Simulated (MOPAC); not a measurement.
# C2H6GeN2 (SMILES C1=[N][GeH2][NH]C1): levels of theory compared

Aim: a comparison of 3 runs (AM1, PM6, PM7) of C2H6GeN2. 

The calculation is run with MOPAC 23.2.5.

4 further runs of the same task are left out: 2 that didn't finish, 2 set aside as unsound or not needed.

### Step 1. The system as given

C2H6GeN2: 11 atoms, total charge 0, spin state singlet. As SMILES, `C1=[N][GeH2][NH]C1`. The shape comes from GFN2-xTB, which is rough for such elements, and wasn't checked as a minimum. This is one conformer, not always the lowest.

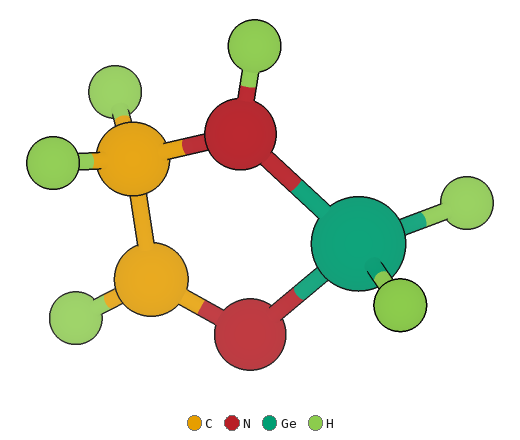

Viewed from a chosen angle; carbon amber, nitrogen red, germanium teal, hydrogen green.

### Step 2. Energy and forces at AM1 (run 1)

calc.mop reads:

```
AM1 DISP GRADIENTS BONDS 1SCF AUX(PRECISION=6) THREADS=1
gradient of C2H6GeN2

C 0.410470 1 1.308150 1 0.066790 1
N 1.040030 1 0.700510 1 0.971680 1
Ge 0.565420 1 -1.096570 1 0.936560 1
N -0.456620 1 -0.811650 1 -0.552340 1
C -0.562370 1 0.606510 1 -0.839080 1
H 0.553300 1 2.375030 1 -0.076330 1
H 1.709530 1 -2.018310 1 0.621890 1
H -0.116200 1 -1.556510 1 2.207490 1
H -1.276530 1 -1.340230 1 -0.796540 1
H -1.564020 1 1.016530 1 -0.656000 1
H -0.302990 1 0.816520 1 -1.884120 1
```

Run with:

```console
$ mopac calc.mop
```

calc.out:

```text
MOPAC v23.2.5
AM1 CALCULATION RESULTS
[...]
           Empirical Formula: C2 H6 N2 Ge  =    11 atoms
      MOLECULAR POINT GROUP   :   C1
[...]
     SCF FIELD WAS ACHIEVED
[...]
                              SUM =         34.94989 KCAL/MOL = FINAL HEAT OF FORMATION
          TOTAL ENERGY            =       -834.07704 EV
          ELECTRONIC ENERGY       =      -2885.37794 EV
          CORE-CORE REPULSION     =       2051.30090 EV
          COSMO AREA              =        122.31 SQUARE ANGSTROMS
          COSMO VOLUME            =        114.28 CUBIC ANGSTROMS
          GRADIENT NORM           =        105.86671          =       31.92001 PER ATOM
          IONIZATION POTENTIAL    =          9.317905 EV
          HOMO LUMO ENERGIES (EV) =         -9.318  0.675
          NO. OF FILLED LEVELS    =         14
          MOLECULAR WEIGHT        =        130.6728         POINT GROUP:  C1
[...]
 DIPOLE           X         Y         Z       TOTAL
 POINT-CHG.    -0.586    -0.555     0.353     0.881
 HYBRID        -1.433     0.311    -0.870     1.705
 SUM           -2.019    -0.244    -0.517     2.098
[...]
 * JOB ENDED NORMALLY *
[...]
```

Wall time 0.04 s (1 thread of Arm Neoverse N1, shared host).

### Step 3. Energy and forces at PM6 (run 2)

calc.mop reads:

```
PM6 1SCF BONDS GRADIENTS DISP AUX(PRECISION=6) THREADS=1
C2H6GeN2, PM6

C      0.410470 1     1.308150 1     0.066790 1
N      1.040030 1     0.700510 1     0.971680 1
Ge     0.565420 1    -1.096570 1     0.936560 1
N     -0.456620 1    -0.811650 1    -0.552340 1
C     -0.562370 1     0.606510 1    -0.839080 1
H      0.553300 1     2.375030 1    -0.076330 1
H      1.709530 1    -2.018310 1     0.621890 1
H     -0.116200 1    -1.556510 1     2.207490 1
H     -1.276530 1    -1.340230 1    -0.796540 1
H     -1.564020 1     1.016530 1    -0.656000 1
H     -0.302990 1     0.816520 1    -1.884120 1
```

Run with:

```console
$ mopac calc.mop
```

calc.out:

```text
MOPAC v23.2.5
PM6 CALCULATION RESULTS
[...]
           Empirical Formula: C2 H6 N2 Ge  =    11 atoms
      MOLECULAR POINT GROUP   :   C1
[...]
     SCF FIELD WAS ACHIEVED
[...]
                              SUM =         37.78699 KCAL/MOL = FINAL HEAT OF FORMATION
          TOTAL ENERGY            =       -764.87678 EV
          ELECTRONIC ENERGY       =      -2805.22332 EV
          CORE-CORE REPULSION     =       2040.34654 EV
          COSMO AREA              =        122.31 SQUARE ANGSTROMS
          COSMO VOLUME            =        114.28 CUBIC ANGSTROMS
          GRADIENT NORM           =         84.76123          =       25.55647 PER ATOM
          IONIZATION POTENTIAL    =          8.592760 EV
          HOMO LUMO ENERGIES (EV) =         -8.593  0.626
          NO. OF FILLED LEVELS    =         14
          MOLECULAR WEIGHT        =        130.6728         POINT GROUP:  C1
[...]
 DIPOLE           X         Y         Z       TOTAL
 POINT-CHG.    -0.773    -0.718     0.107     1.060
 HYBRID        -1.316    -0.008    -0.481     1.401
 SUM           -2.089    -0.727    -0.373     2.243
[...]
 * JOB ENDED NORMALLY *
[...]
```

Run time: 0.04 s. Hardware: 1 thread of Arm Neoverse N1, shared host.

### Step 4. Energy and gradient at PM7 (run 3)

job.mop reads:

```
PM7 1SCF DISP GRADIENTS BONDS AUX(PRECISION=9) THREADS=1
C2H6GeN2, PM7

C 0.410470 1 1.308150 1 0.066790 1
N 1.040030 1 0.700510 1 0.971680 1
Ge 0.565420 1 -1.096570 1 0.936560 1
N -0.456620 1 -0.811650 1 -0.552340 1
C -0.562370 1 0.606510 1 -0.839080 1
H 0.553300 1 2.375030 1 -0.076330 1
H 1.709530 1 -2.018310 1 0.621890 1
H -0.116200 1 -1.556510 1 2.207490 1
H -1.276530 1 -1.340230 1 -0.796540 1
H -1.564020 1 1.016530 1 -0.656000 1
H -0.302990 1 0.816520 1 -1.884120 1
```

Run with:

```console
$ mopac job.mop
```

job.out:

```text
MOPAC v23.2.5
PM7 CALCULATION RESULTS
[...]
           Empirical Formula: C2 H6 N2 Ge  =    11 atoms
      MOLECULAR POINT GROUP   :   C1
[...]
     SCF FIELD WAS ACHIEVED
[...]
                              SUM =         45.61950 KCAL/MOL = FINAL HEAT OF FORMATION
          TOTAL ENERGY            =       -785.81580 EV
          ELECTRONIC ENERGY       =      -2751.08183 EV
          CORE-CORE REPULSION     =       1965.26603 EV
          COSMO AREA              =        122.31 SQUARE ANGSTROMS
          COSMO VOLUME            =        114.28 CUBIC ANGSTROMS
          GRADIENT NORM           =         63.80924          =       19.23921 PER ATOM
          IONIZATION POTENTIAL    =          8.547202 EV
          HOMO LUMO ENERGIES (EV) =         -8.547 -0.766
          NO. OF FILLED LEVELS    =         14
          MOLECULAR WEIGHT        =        130.6728         POINT GROUP:  C1
[...]
 DIPOLE           X         Y         Z       TOTAL
 POINT-CHG.    -0.796    -0.770     0.258     1.137
 HYBRID        -1.213    -0.127    -0.444     1.298
 SUM           -2.009    -0.897    -0.186     2.208
[...]
 * JOB ENDED NORMALLY *
[...]
```

Run time: 0.04 s. Hardware: 1 thread of Arm Neoverse N1, shared host.

### Step 5. The series

```tsv
run	level	heat of formation (kcal/mol)	dipole moment (D)	HOMO energy (eV)	LUMO energy (eV)	wall time
1	AM1	34.95	2.10	-9.32	0.68	0.04 s
2	PM6	37.79	2.24	-8.59	0.63	0.04 s
3	PM7	45.62	2.21	-8.55	-0.77	0.04 s
```

### Step 6. Outcome

| quantity | value |
| --- | --- |
| run 3: total energy | -28.87820 Eh |
| run 3: dipole moment | 2.21 D |
| run 3: HOMO energy | -8.55 eV |
| run 3: LUMO energy | -0.77 eV |
| run 3: HOMO–LUMO gap | 7.78 eV |
| run 3: dispersion energy | -1.55 kJ/mol |
| run 3: heat of formation at this unrelaxed shape | 45.6 kcal/mol |
| run 3: largest force on an atom | 1.766 eV/Å |

In words: The dipole moment (its size) runs from 2.10 D (AM1) to 2.24 D (PM6). The HOMO–LUMO gap runs from 7.78 eV (PM7) to 9.99 eV (AM1). Force-field and semi-empirical energies have zeros of their own, so their totals don't compare. All runs together took 0.12 s, the longest 0.04 s.
